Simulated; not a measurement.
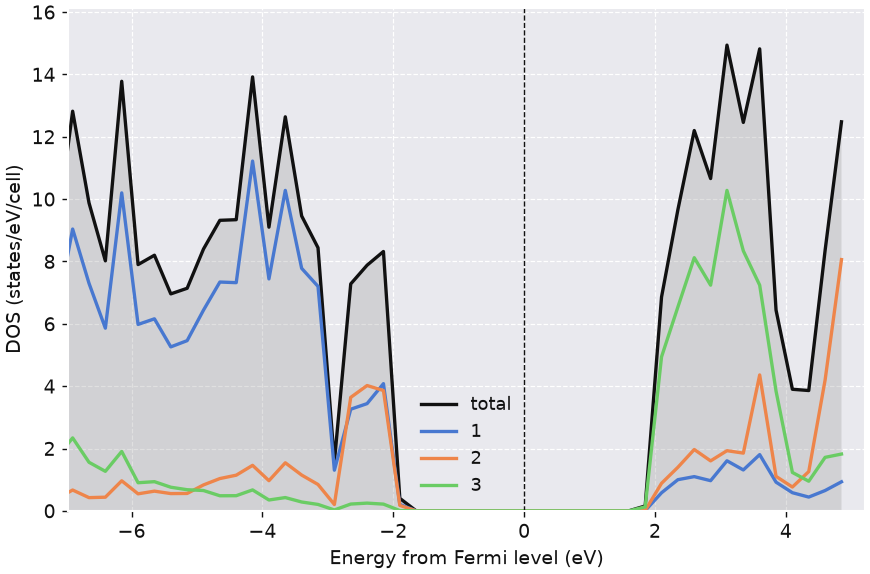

Density of states. Energies are counted from the Fermi level. The partial curves are projected on Löwdin-orthogonalised atomic shells.

Structure: Ti₃V₂O₈, space group C2/m, 13 atoms in the cell, a structure borrowed from another compound.

Computed with an electronic-structure code: DFT with PBE, PAW plane waves, Ueff = 6.8 eV on Ti d; Ueff = 5.81 eV on V d, spin-polarised, 4×4×4 k mesh, 420 eV cutoff, Fermi-Dirac smearing of 0.1 eV.

**Assign each number in the legend. The candidates: O 2p, Ti 3d, V 3d.**

1 is O 2p; 2 is V 3d; 3 is Ti 3d.

**Is there a gap at the Fermi level, and how wide?**

There is a gap; over the k points computed it is 3.83 eV.

The structure was built from a prototype or by substitution, so it need not be a known phase. The atoms aren't at rest in this cell (largest force 7.9 eV/Å), so the relaxed material can differ. Some starting moments didn't survive the run. The cell is at 68 GPa in this functional.

Cost: the run behind this (13 atoms in its input) took 1.7 min of wall time on 2 threads (processor not recorded). The program was a development build.
